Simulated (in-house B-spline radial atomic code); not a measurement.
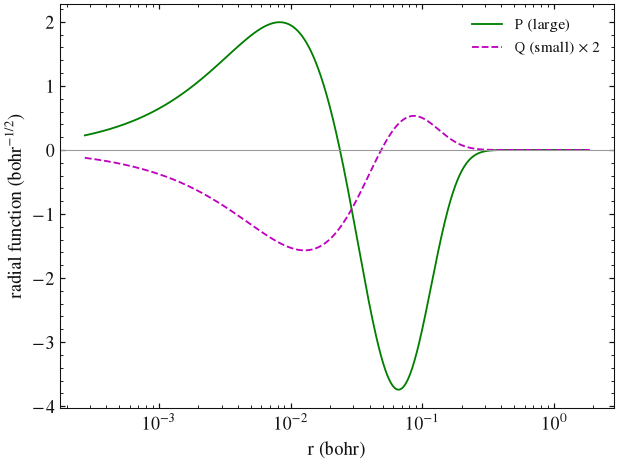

System: the Ta⁶³⁺ ion, configuration [He] 2s1 2p6 5d1 (open shells shared over both j by 2j + 1). The calculation used an in-house B-spline radial code at this level: Dirac-Hartree-Fock, average of configuration, Fermi nucleus, basis-set limit.

The plot shows the large and small radial components of one occupied spinor.

Question: Which spinor (n, l, j) is it?

Answer: It is 2s1/2. The spinor has κ = −1: the large component has l = 0 and 1 radial node (r = 0.0237 bohr), the small one has l = 1. The small component carries 1.8 % of the norm; ⟨r⟩ = 0.0767 bohr and the eigenvalue is −17.20 keV. The nodes of P give n − l − 1 and its extent picks the shell; Q has as many nodes as P for κ < 0 and one more for κ > 0.

Cost: the calculation behind this took 0.38 s on one thread (processor not recorded).
